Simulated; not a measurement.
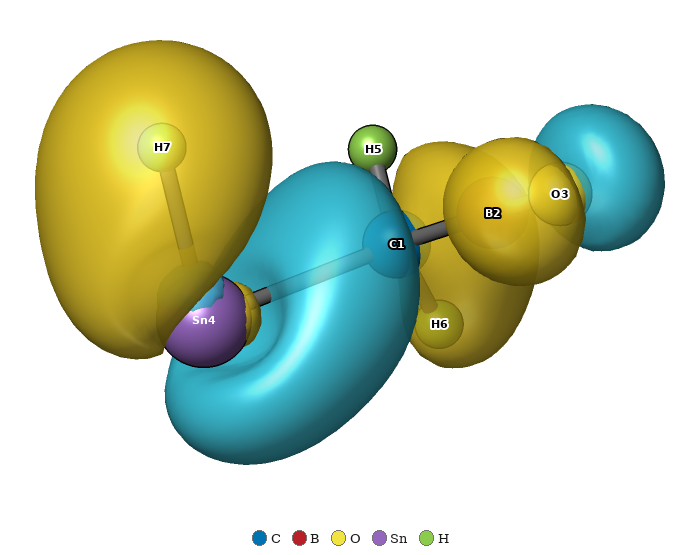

The picture shows: CH3BOSn. The HOMO−1 at ±0.1 Å⁻³ᐟ² (yellow and cyan are the two phases), seen from one side.

Geometry: r2SCAN-D4/def2-SVP; core potentials replace the inner electrons of Sn.

The calculation used isolated molecule in a Gaussian basis; Kohn-Sham density functional theory, functional PBE0.

| atom | x (Å) | y (Å) | z (Å) |
| --- | --- | --- | --- |
| C | 0.8978 | 0.2019 | -0.1826 |
| B | 2.3799 | -0.0955 | -0.1325 |
| O | 3.5454 | -0.4082 | 0.0190 |
| Sn | 0.1435 | -0.6421 | 1.7661 |
| H | 0.7163 | 1.2885 | -0.2038 |
| H | 0.4098 | -0.2932 | -1.0354 |
| H | 0.8410 | 0.7448 | 2.6404 |

Question: What is the character of this orbital?

Answer: Its weight (Hirshfeld) is mainly on Sn4 (about 30 %), C1 (about 25 %), H7 (about 20 %) and O3 (about 15 %). Its energy is −8.35 eV.

The run behind this (7 atoms in its input) took 5.7 s of wall time on 2 threads of Arm Neoverse V1. The host was shared, and the program was a development build.
